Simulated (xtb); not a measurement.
**Run report: B7H6Cl (charge −2), molecular dynamics (part 2 of 2)**

Continued. System: B7H6Cl, charge −2. Method: GFN2-xTB (xtb 6.7.1). The starting geometry was optimised with GFN2-xTB.

Geometry of the input (Å):
```
B  -0.7213  -1.1845  0.2075
B  -0.8858  0.2114  1.0663
B  -0.6737  0.3396  -0.6809
B  1.0774  0.5590  -0.7023
B  0.2259  1.2889  0.5039
B  0.7874  -0.3970  0.7962
B  0.4921  -0.9696  -0.8855
H  -1.3896  -2.2078  0.3548
H  -1.6987  0.4146  1.9682
Cl -2.0879  1.0521  -2.1101
H  1.9894  1.0677  -1.3543
H  0.3897  2.4390  0.9118
H  1.6053  -0.8093  1.6230
H  0.8898  -1.8041  -1.6986
```

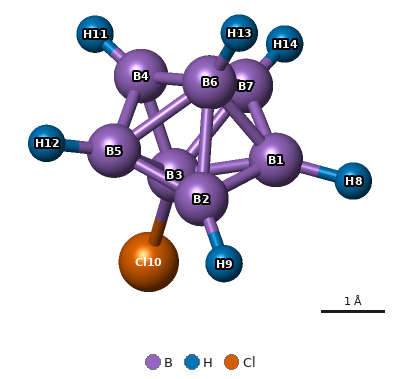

Figure 1. The geometry at step 5 of the log (ball-and-stick view, seen at a tilt; atoms are numbered from 1 in the order of the input).

### What the program printed, continued
```
 ---------------------------------------------------------------------------
     #   Z sym  total        # sym  WBO       # sym  WBO       # sym  WBO
 ---------------------------------------------------------------------------
     1   5 b    3.684 --     8 h    0.897     7 b    0.795     2 b    0.795
                             3 b    0.575     6 b    0.535
     2   5 b    3.684 --     9 h    0.897     5 b    0.795     1 b    0.795
                             3 b    0.575     6 b    0.535
     3   5 b    3.414 --     1 b    0.575     2 b    0.575     5 b    0.575
                             7 b    0.575     4 b    0.574    10 cl   0.432
     4   5 b    3.684 --    11 h    0.897     7 b    0.795     5 b    0.795
                             3 b    0.574     6 b    0.534
     5   5 b    3.684 --    12 h    0.897     4 b    0.795     2 b    0.795
                             3 b    0.575     6 b    0.534
     6   5 b    3.671 --    13 h    0.888     2 b    0.535     1 b    0.535
                             5 b    0.534     7 b    0.534     4 b    0.534
     7   5 b    3.684 --    14 h    0.897     4 b    0.795     1 b    0.795
                             3 b    0.575     6 b    0.534
     8   1 h    0.918 --     1 b    0.897
     9   1 h    0.918 --     2 b    0.897
    10  17 cl   0.478 --     3 b    0.432
    11   1 h    0.918 --     4 b    0.897
    12   1 h    0.918 --     5 b    0.897
    13   1 h    0.908 --     6 b    0.888
    14   1 h    0.918 --     7 b    0.897
 ---------------------------------------------------------------------------

Topologies differ in total number of bonds
Writing topology from bond orders to xtbtopo.mol

molecular dipole:
                 x           y           z       tot (Debye)
 q only:        1.764      -0.889       1.783
   full:        1.789      -0.902       1.809       6.861
molecular quadrupole (traceless):
                xx          xy          yy          xz          yz          zz
 q only:       -2.190       4.564       4.569      -9.154       4.611      -2.379
  q+dip:       -3.127       6.519       6.527     -13.076       6.588      -3.400
   full:       -2.651       5.526       5.533     -11.084       5.584      -2.882

           -------------------------------------------------
          | TOTAL ENERGY              -16.444085090143 Eh   |
          | GRADIENT NORM               0.000062951523 Eh/α |
          | HOMO-LUMO GAP               4.685785015814 eV   |
           -------------------------------------------------
           -------------------------------------------------
          |               Molecular Dynamics                |
           -------------------------------------------------
 trajectories on xtb.trj or xtb.trj.<n>

 MD time /ps        :    0.20
 dt /fs             :    0.25
 SCC accuracy       :    2.00
 temperature /K     :  200.00
 max steps          :   800
 block length (av.) :  5000
 dumpstep(trj) /fs  :   20.00    80
 dumpstep(coords)/fs: 1000.00  4000
 H atoms mass (amu) :     1
 # deg. of freedom  :    42
 SHAKE off
         time (ps)    <Epot>      Ekin   <T>   T     Etot       error
      0    0.00      0.00000   0.0608    0.    0.   -16.38328    0.0000
    200    0.05    -16.33402   0.0203  425.  305.   -16.38769    0.0004
    400    0.10    -16.37398   0.0302  414.  455.   -16.38813    0.0008
    600    0.15    -16.38789   0.0367  419.  552.   -16.38639   -0.0009
 average properties
 Epot               :  -16.394552722255092
 Epot (accurate SCC):  -16.414870921513362
 Ekin               :   2.7683305970648643E-002
 Etot               :  -16.366869416284445
 T                  :   416.27166043443395
 normal exit of md()

------------------------------------------------------------------------
------------------------------------------------------------------------
 total:
 *  cpu-time:     0 d,  0 h,  0 min,  7.493 sec
 * ratio c/w:     1.000 speedup
 SCF:
 *  cpu-time:     0 d,  0 h,  0 min,  0.011 sec
 * ratio c/w:     0.999 speedup
 MD:
 *  cpu-time:     0 d,  0 h,  0 min,  7.473 sec
 * ratio c/w:     1.000 speedup
```

### Standard error
```
normal termination of xtb
```

### Trajectory as extended XYZ (Å, eV, eV/Å), 10 frames, from step=0 to step=9
```
14
Properties=species:S:1:pos:R:3 step=0 time_fs=0.0 energy=-447.46635
B    -0.7213   -1.1845    0.2075
B    -0.8858    0.2114    1.0663
B    -0.6737    0.3396   -0.6809
B     1.0774    0.5590   -0.7023
B     0.2259    1.2889    0.5039
B     0.7874   -0.3970    0.7962
B     0.4921   -0.9696   -0.8855
H    -1.3896   -2.2078    0.3548
H    -1.6987    0.4146    1.9682
Cl   -2.0879    1.0521   -2.1101
H     1.9894    1.0677   -1.3543
H     0.3897    2.4390    0.9118
H     1.6053   -0.8093    1.6230
H     0.8898   -1.8041   -1.6986
14
Properties=species:S:1:pos:R:3 step=1 time_fs=20.0 energy=-447.02841
B    -0.7295   -1.1494    0.1202
B    -0.9102    0.2506    0.9817
B    -0.6785    0.3140   -0.7863
B     1.0830    0.5042   -0.6469
B     0.2611    1.3475    0.6139
B     0.8567   -0.3231    0.8128
B     0.4439   -1.0391   -0.9136
H    -1.5403   -2.1110    0.3716
H    -1.8404    0.3990    1.8716
Cl   -2.0949    1.0292   -2.0760
H     2.0086    1.0849   -1.2406
H     0.4988    2.4679    1.0383
H     1.6186   -0.8274    1.7086
H     0.9633   -1.7816   -1.7893
14
Properties=species:S:1:pos:R:3 step=2 time_fs=40.0 energy=-447.02123
B    -0.7621   -1.1760    0.1819
B    -0.9290    0.2806    0.9896
B    -0.5964    0.4183   -0.7156
B     1.0969    0.5906   -0.6986
B     0.2434    1.2610    0.4964
B     0.6847   -0.4458    0.7790
B     0.5408   -0.9514   -0.8942
H    -1.4303   -2.1533    0.2262
H    -1.8294    0.5440    1.9643
Cl   -2.0840    1.0099   -2.0501
H     2.1284    0.9435   -1.3912
H     0.4395    2.4785    0.8632
H     1.5817   -0.8229    1.6047
H     0.9533   -1.8595   -1.7580
14
Properties=species:S:1:pos:R:3 step=3 time_fs=60.0 energy=-446.75722
B    -0.7858   -1.1158    0.1447
B    -0.9102    0.2023    1.0403
B    -0.7345    0.3734   -0.7019
B     1.2078    0.5993   -0.7926
B     0.2717    1.3207    0.3889
B     0.6903   -0.5132    0.8929
B     0.5280   -0.8729   -0.8645
H    -1.4005   -2.2532    0.1438
H    -1.8850    0.5222    1.9166
Cl   -2.0682    1.0070   -2.0465
H     2.0116    1.2811   -1.5062
H     0.3771    2.4660    1.0005
H     1.4345   -1.0810    1.8314
H     0.8666   -1.8803   -1.6724
14
Properties=species:S:1:pos:R:3 step=4 time_fs=80.0 energy=-446.87954
B    -0.7552   -1.1727    0.0730
B    -0.8532    0.2683    1.0516
B    -0.7713    0.3100   -0.6780
B     1.0856    0.5590   -0.7325
B     0.2673    1.2816    0.4825
B     0.6655   -0.3957    0.8419
B     0.5468   -0.9163   -0.9116
H    -1.6305   -2.1621    0.2350
H    -1.5397    0.5768    2.1007
Cl   -2.0558    1.0154   -2.0556
H     2.0977    0.9527   -1.2377
H     0.3474    2.4784    0.8117
H     1.6137   -0.7390    1.7289
H     0.9599   -1.7052   -1.8086
14
Properties=species:S:1:pos:R:3 step=5 time_fs=100.0 energy=-446.76648
B    -0.7082   -1.1561    0.2229
B    -0.9180    0.2349    1.0227
B    -0.6364    0.4152   -0.7028
B     1.0569    0.5471   -0.6576
B     0.1422    1.3721    0.5452
B     0.8374   -0.3782    0.7174
B     0.4353   -1.0818   -0.9522
H    -1.3281   -2.2628    0.4638
H    -1.9326    0.2024    1.7849
Cl   -2.0556    1.0339   -2.0761
H     1.8198    1.0424   -1.3473
H     0.5824    2.4329    0.9592
H     1.5934   -0.9613    1.5968
H     0.8512   -1.9137   -1.6410
14
Properties=species:S:1:pos:R:3 step=6 time_fs=120.0 energy=-446.84645
B    -0.6893   -1.2638    0.3429
B    -1.0000    0.2224    1.0468
B    -0.6561    0.3952   -0.7963
B     1.0518    0.5610   -0.7226
B     0.2039    1.2286    0.5444
B     0.9122   -0.4308    0.7323
B     0.3997   -0.9428   -0.8565
H    -1.4017   -2.2495    0.5195
H    -1.7611    0.5247    2.0045
Cl   -2.0570    1.0623   -2.1074
H     2.0323    1.0776   -1.2686
H     0.0416    2.4522    0.8790
H     1.8289   -0.6490    1.5187
H     0.7506   -1.6399   -1.7605
14
Properties=species:S:1:pos:R:3 step=7 time_fs=140.0 energy=-446.80767
B    -0.7057   -1.2473    0.3253
B    -0.9180    0.1454    1.0980
B    -0.7816    0.2504   -0.6411
B     1.1043    0.6186   -0.7252
B     0.1994    1.2672    0.4543
B     0.7914   -0.3587    0.7551
B     0.4475   -0.9070   -0.8852
H    -1.1045   -2.3820    0.4391
H    -1.7216    0.5192    1.9431
Cl   -2.0477    1.0840   -2.1330
H     1.9523    1.1463   -1.6311
H     0.6360    2.2989    1.0579
H     1.5324   -0.8755    1.5501
H     0.7849   -1.9494   -1.5334
14
Properties=species:S:1:pos:R:3 step=8 time_fs=160.0 energy=-446.44840
B    -0.6669   -1.2536    0.1766
B    -0.8210    0.2602    1.1462
B    -0.7585    0.2728   -0.5297
B     0.9351    0.5445   -0.7580
B     0.2308    1.3031    0.4817
B     0.7307   -0.4124    0.8785
B     0.5475   -1.0324   -0.9124
H    -1.4792   -2.2091    0.4261
H    -1.4853    0.2278    2.0839
Cl   -2.0574    1.0927   -2.1516
H     2.0640    1.1290   -1.3809
H     0.0104    2.5599    0.6145
H     1.6427   -0.6606    1.6349
H     1.0169   -1.6619   -1.9923
14
Properties=species:S:1:pos:R:3 step=9 time_fs=180.0 energy=-446.41147
B    -0.6575   -1.1886    0.1484
B    -0.7930    0.1368    1.1722
B    -0.7092    0.3604   -0.6869
B     1.0116    0.4833   -0.6648
B     0.0994    1.4089    0.4923
B     0.8294   -0.4083    0.8705
B     0.5018   -1.0464   -0.8647
H    -1.3654   -2.2173    0.4365
H    -1.6740    0.3349    1.9466
Cl   -2.0916    1.0901   -2.1590
H     1.7742    1.2072   -1.6141
H     0.6734    2.4167    0.9707
H     1.6340   -0.8901    1.6459
H     1.0250   -2.0662   -1.5668
```

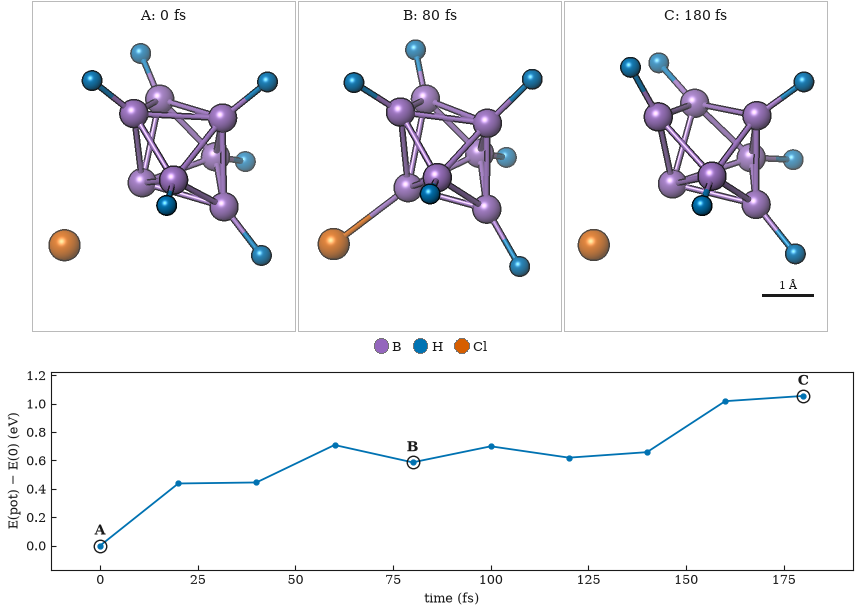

Figure 2. Frames of the molecular dynamics (ball-and-stick, seen at a tilt) above the curves, on which the letters mark them. The trajectory kept here has 10 frames over 180 fs. The potential energy ends 1.055 eV above its first value. After an unweighted best fit of the last frame on the first, the root-mean-square displacement is 0.17 Å, and H11 has moved furthest (0.35 Å).

### Results in brief

- outcome: finished
- trajectory: 10 frames kept, 180 fs
- electrons treated: 36
- potential energy (first step): −16.444085 hartree
- dispersion energy (first step): −0.018722 hartree
- basis functions (first step): 44
- wall time: 7.5 s
- peak memory: 0.072 GiB

Settings noted for this run: method = gfn2-xtb; task = md; geo = {"prev": "A"}; x = {"md_temperature": 200, "md_time": 0.2, "time_step": 0.25, "md_dump": 20, "hydrogen_mass": 1, "shake": 0, "nvt": "false"}. So short a trajectory is not equilibrated.

Hardware used: one thread of Intel Xeon Platinum 8488C (Sapphire Rapids). The host was shared with other jobs.
